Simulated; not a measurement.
System: CaMg₃F₈, space group Cmmm (No. 65) (cell built by us, not taken from a database).

Starting cell:
```xyz
12
Lattice="3.5608 -5.0834 0.0000 3.5608 5.0834 0.0000 0.0000 0.0000 3.5934" Properties=species:S:1:pos:R:3 pbc="T T T"
Mg    1.7804    2.5417    0.0000
F     1.8682   -1.3119    1.7967
F     1.8682    1.3119    1.7967
Mg    3.5608    0.0000    1.7967
F     3.5608   -3.6846    0.0000
F     3.5608   -1.2314    0.0000
Ca    0.0000    0.0000    1.7967
F     3.5608    1.2314    0.0000
F     3.5608    3.6846    0.0000
Mg    1.7804   -2.5417    0.0000
F     5.2534   -1.3119    1.7967
F     5.2534    1.3119    1.7967
```

Method: Born effective charges by linear response at the zone centre, in units of the proton charge, Cartesian axes of the given cell; DFT, PBEsol, plane waves, PAW. Level: PBEsol, no spin polarisation.

periodic directions 3; potentials PAW; wave cutoff 420 eV; k mesh 4×4×6.

Predict the mean Born effective charge of each atom. The cases: Mg 1; F 1; F 2; Mg 2; F 3; F 4; Ca; F 5; F 6; Mg 3; F 7; F 8.

The largest in size is that of Ca, 2.35 e, and the charges add up to 0.00 e. The diagonal components of each atom differ by at most 0.12 e.

```
atom  mean Born effective charge (e)  Born charge xx (e)  Born charge zz (e)
Mg 1                            2.15               2.142               2.144
 F 1                           -1.10              -1.126              -1.067
 F 2                           -1.10              -1.126              -1.067
Mg 2                            2.12               2.133               2.127
 F 3                           -1.12              -1.052              -1.169
 F 4                           -1.07              -1.084              -1.064
  Ca                            2.35               2.360               2.318
 F 5                           -1.07              -1.084              -1.064
 F 6                           -1.12              -1.052              -1.169
Mg 3                            2.15               2.142               2.144
 F 7                           -1.10              -1.126              -1.067
 F 8                           -1.10              -1.126              -1.067
```

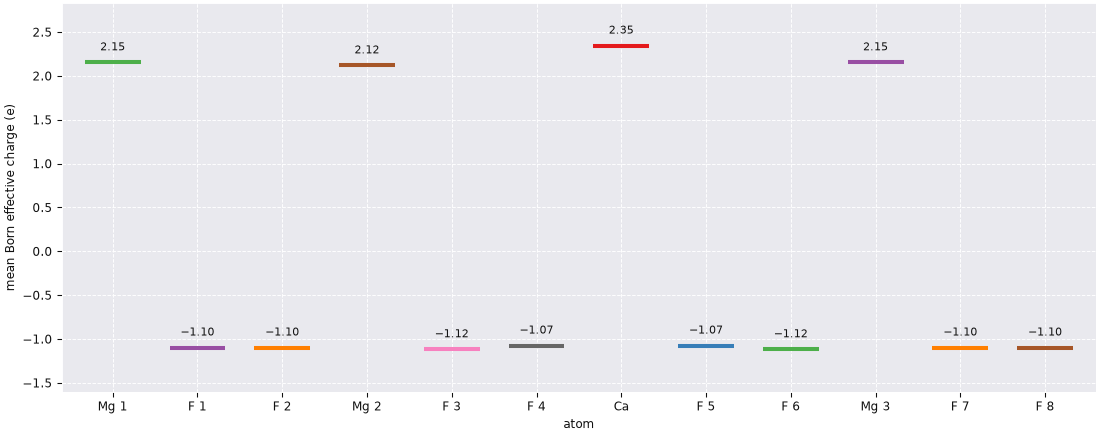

Caveats: empty bands loosely converged; reference bands not vouched for.

The PBEsol phonon run behind this took 25 s of wall time on one NVIDIA H100 GPU, with 2 threads of AMD EPYC 7R13 (Zen 3). The host was shared, so the time is rough. The program was a development build.
